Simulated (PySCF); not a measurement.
# Geometry relaxation of SiH$_{5}$OF

- system: SiH$_{5}$OF, SMILES O[SiH3].F
- method: PBE0-D3(BJ)/def2-TZVPD geometry optimisation, gas phase (PySCF 2.14.0)

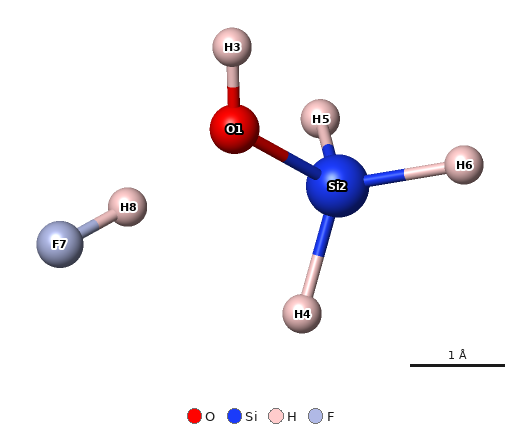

**Figure 1.** The starting structure (ball-and-stick view, seen at a tilt; atoms are numbered from 1 in the order of the input).

Input file
```
{"job": {"xc": "PBE0", "basis": "def2-TZVPD", "d3": "d3bj", "grid": 2, "kind": "geom", "shake": 0.01}, "charge": 0, "multiplicity": 1, "parts": [{"atoms": "0-5", "charge": 0, "multiplicity": 1}, {"atoms": "6-7", "charge": 0, "multiplicity": 1}]}
O     -0.192391    -0.392111    -1.099622
Si    -0.731474    -0.349704     0.457057
H      0.688988    -0.459753    -1.344204
H     -2.124172    -0.196095     0.258608
H     -0.341001    -1.610666     1.080484
H     -0.101879     0.790851     1.135117
F     -1.542827    -0.210025    -3.261767
H     -1.093201    -0.255226    -2.422343
```

The first line tells a small driver script what to run in PySCF; the rest is the geometry in Å.

Command:
```bash
OMP_NUM_THREADS=1 python <driver script> task.json out
```

The program's output
```
step   0  E = -467.39410163  max force = 0.047162
step   1  E = -467.39933476  max force = 0.004601
step   2  E = -467.39950258  max force = 0.002169
step   3  E = -467.39954851  max force = 0.000668
step   4  E = -467.39956472  max force = 0.000458
step   5  E = -467.39960939  max force = 0.000723
step   6  E = -467.39961820  max force = 0.000513
step   7  E = -467.39962108  max force = 0.000171
optimisation converged
```

Trajectory as extended XYZ (Å, eV, eV/Å), 8 frames, from step=0 to step=7
```
8
Properties=species:S:1:pos:R:3:forces:R:3 step=0 energy=-12718.44132
O    -0.1924   -0.3921   -1.0996   -2.1633   0.2326  -0.0756
Si   -0.7315   -0.3497    0.4571    1.1354  -0.0103  -0.1376
H     0.6890   -0.4597   -1.3442    2.4252  -0.1964  -0.5123
H    -2.1242   -0.1961    0.2586   -1.3518   0.1244   0.1241
H    -0.3410   -1.6107    1.0805   -0.0170  -0.3449   0.4201
H    -0.1019    0.7909    1.1351    0.0197   0.2000   0.3023
F    -1.5428   -0.2100   -3.2618    0.0997   0.0143   0.2935
H    -1.0932   -0.2552   -2.4223   -0.1480  -0.0195  -0.4144
8
Properties=species:S:1:pos:R:3:forces:R:3 step=1 energy=-12718.58372
O    -0.0969   -0.4208   -1.1587   -0.1308  -0.0012  -0.0067
Si   -0.6522   -0.3783    0.4131    0.2230  -0.0246   0.0572
H     0.8414   -0.4905   -1.3295    0.1279  -0.0118   0.0302
H    -2.1050   -0.2286    0.3116   -0.2366   0.0328  -0.0599
H    -0.3074   -1.6383    1.1165    0.0373  -0.0134  -0.0035
H    -0.0523    0.7676    1.1416    0.0249  -0.0008  -0.0120
F    -1.7092   -0.1379   -3.1828    0.0537  -0.0313  -0.0350
H    -1.0699   -0.2702   -2.5036   -0.0994   0.0503   0.0297
8
Properties=species:S:1:pos:R:3:forces:R:3 step=2 energy=-12718.58829
O    -0.0841   -0.4281   -1.1547   -0.1115   0.0178   0.0043
Si   -0.6447   -0.3817    0.4145    0.0546  -0.0145   0.0345
H     0.8580   -0.4977   -1.3134    0.0273  -0.0032  -0.0110
H    -2.1084   -0.2285    0.2992   -0.0117   0.0043  -0.0185
H    -0.2956   -1.6417    1.1176    0.0040   0.0036   0.0065
H    -0.0411    0.7656    1.1379   -0.0004  -0.0020   0.0046
F    -1.6939   -0.1501   -3.2078    0.0254  -0.0018   0.0418
H    -1.1041   -0.2502   -2.4808    0.0124  -0.0041  -0.0622
8
Properties=species:S:1:pos:R:3:forces:R:3 step=3 energy=-12718.58954
O    -0.1017   -0.4259   -1.1526    0.0043   0.0069  -0.0166
Si   -0.6450   -0.3823    0.4223   -0.0343  -0.0008   0.0116
H     0.8399   -0.4957   -1.3196   -0.0056  -0.0021   0.0009
H    -2.1108   -0.2282    0.3086    0.0248  -0.0028   0.0158
H    -0.2907   -1.6429    1.1219    0.0049   0.0061   0.0025
H    -0.0373    0.7652    1.1420    0.0029  -0.0042   0.0041
F    -1.6925   -0.1508   -3.2080   -0.0009   0.0045  -0.0264
H    -1.0955   -0.2503   -2.4878    0.0038  -0.0076   0.0082
8
Properties=species:S:1:pos:R:3:forces:R:3 step=4 energy=-12718.58998
O    -0.1102   -0.4230   -1.1498    0.0160   0.0019  -0.0099
Si   -0.6449   -0.3820    0.4284   -0.0225   0.0025  -0.0008
H     0.8307   -0.4940   -1.3210   -0.0129  -0.0016   0.0041
H    -2.1107   -0.2281    0.3224    0.0122  -0.0026   0.0165
H    -0.2858   -1.6426    1.1250    0.0043   0.0001   0.0017
H    -0.0337    0.7642    1.1468    0.0034  -0.0005   0.0033
F    -1.6878   -0.1498   -3.2154    0.0034  -0.0003  -0.0236
H    -1.0972   -0.2528   -2.4902   -0.0038   0.0005   0.0086
8
Properties=species:S:1:pos:R:3:forces:R:3 step=5 energy=-12718.59120
O    -0.1533   -0.4118   -1.1340    0.0360  -0.0056   0.0195
Si   -0.6442   -0.3817    0.4600    0.0211   0.0075  -0.0372
H     0.7840   -0.4888   -1.3252   -0.0277   0.0000   0.0084
H    -2.1109   -0.2298    0.3968   -0.0206  -0.0022   0.0153
H    -0.2597   -1.6435    1.1398   -0.0035  -0.0137  -0.0022
H    -0.0137    0.7594    1.1695   -0.0009   0.0083  -0.0028
F    -1.6589   -0.1513   -3.2581    0.0149  -0.0078   0.0002
H    -1.1118   -0.2544   -2.4992   -0.0193   0.0136  -0.0012
8
Properties=species:S:1:pos:R:3:forces:R:3 step=6 energy=-12718.59144
O    -0.1672   -0.4088   -1.1283    0.0188  -0.0021   0.0198
Si   -0.6438   -0.3821    0.4700    0.0202   0.0036  -0.0264
H     0.7683   -0.4884   -1.3255   -0.0154  -0.0008   0.0027
H    -2.1116   -0.2315    0.4243   -0.0148  -0.0017   0.0082
H    -0.2516   -1.6455    1.1429   -0.0049  -0.0089  -0.0027
H    -0.0071    0.7583    1.1755   -0.0027   0.0057  -0.0030
F    -1.6465   -0.1537   -3.2739    0.0076  -0.0039   0.0030
H    -1.1191   -0.2513   -2.5007   -0.0089   0.0081  -0.0017
8
Properties=species:S:1:pos:R:3:forces:R:3 step=7 energy=-12718.59152
O    -0.1707   -0.4084   -1.1264    0.0005   0.0024   0.0088
Si   -0.6437   -0.3828    0.4723    0.0066  -0.0007  -0.0062
H     0.7641   -0.4894   -1.3253   -0.0012  -0.0020  -0.0017
H    -2.1125   -0.2331    0.4335   -0.0027  -0.0010   0.0009
H    -0.2504   -1.6477    1.1423   -0.0023  -0.0018  -0.0012
H    -0.0060    0.7581    1.1762   -0.0021   0.0010  -0.0010
F    -1.6418   -0.1551   -3.2789    0.0007   0.0008   0.0004
H    -1.1218   -0.2482   -2.5003    0.0005   0.0012   0.0000
```

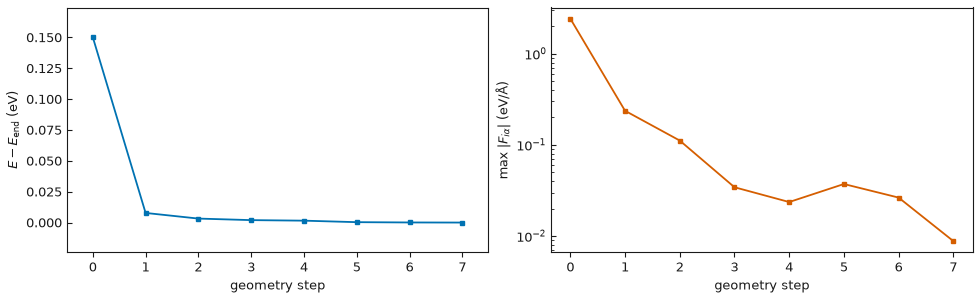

**Figure 2.** Progress of the relaxation, step by step (steps are counted from 0).

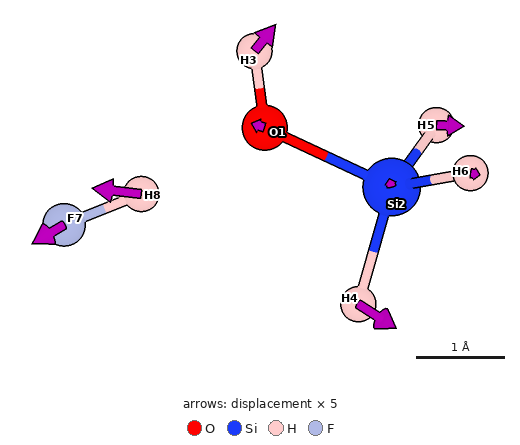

**Figure 3.** The starting structure with the displacements as pink arrows, magnified 5 times (ball-and-stick view, seen at a tilt). The two geometries are laid on each other by the best rigid fit. The energy falls by 0.150 eV in 7 geometry steps. The largest force component goes from 2.4 to 0.0088 eV/Å. The largest moves after the best rigid fit, 0.12 Å, are those of H4 and H8. Largest moves by element: H 0.12 Å, F 0.09 Å, O 0.03 Å, Si 0.02 Å. Among the contacts that change: Si2–H4 1.415 → 1.477 Å, O1–H3 0.917 → 0.959 Å, Si2–H5 1.460 → 1.485 Å, O1–Si2 1.648 → 1.667 Å. Among the angles that change: Si2–O1–H3 124.6° → 118.5°, O1–Si2–H4 101.1° → 105.0°, H4–Si2–H5 114.6° → 111.2°. (Atoms are counted from 1 in the order of the input.)

Results in brief

| quantity | value |
| --- | --- |
| outcome | converged |
| total energy | −467.399621 hartree |
| dipole moment | 4.03 D |
| point group | Cs |
| hardware | 1 CPU thread, shared host |
| wall time | 46 s |
| peak memory | 0.67 GiB |

Hardware: one thread of Intel Xeon 6975P-C. The machine was shared with other jobs.
